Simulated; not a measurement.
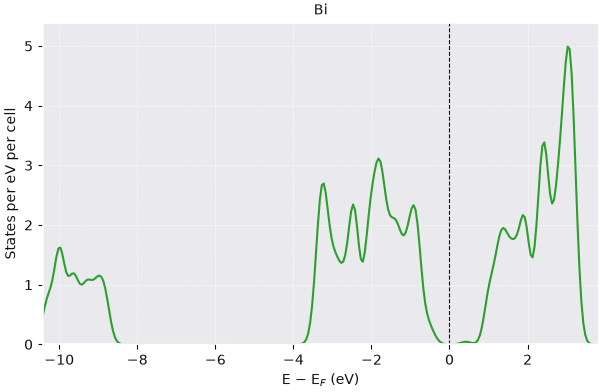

Density of states. Energies are counted from the Fermi level, put mid-gap where there is a gap. The curve is built from the levels of the k mesh with Gaussians 0.3 eV wide, which also blur the band edges.

System: Bi (slab), 2 atoms in the cell, buckled honeycomb monolayer type, hydrostatic strain +2.0%.

```yaml
crystal:
  lattice:
    - [4.40119, 0.00000, 0.00000]
    - [-2.20060, 3.81155, 0.00000]
    - [0.00000, 0.00000, 27.05307]
  atoms:
    - { symbol: Bi, position: [0.33333, 0.66667, 0.31334] }
    - { symbol: Bi, position: [0.66667, 0.33333, 0.37518] }
```

DFT, r2SCAN, plane waves, PAW, no spin polarisation, 12×12×1 k mesh, 500 eV cutoff.

### Metal or insulator, going by the density of states?

There is a gap; over the k points computed it is 0.84 eV (direct among those points).

### How wide is the upper valence band?

The upper group of valence states starts about 3.1 eV under the valence-band top (which lies at −0.4 eV on this axis), with a gap beneath it; it holds about 6 electrons a cell.

Spin-orbit coupling is left out, which matters for Bi.

Timing: the r2SCAN single point behind this (2 atoms in its input) took 12 s of wall time on 2 threads of AMD EPYC 7R13 (Zen 3), with a peak memory of 1.8 GiB. Command: `dft run input.yaml --threads 2 --pin off --max-ram 18432MiB --backend cpu --events-out ev --progress --plain --runs-dir out`. The host was shared with other jobs. The program was a development build.
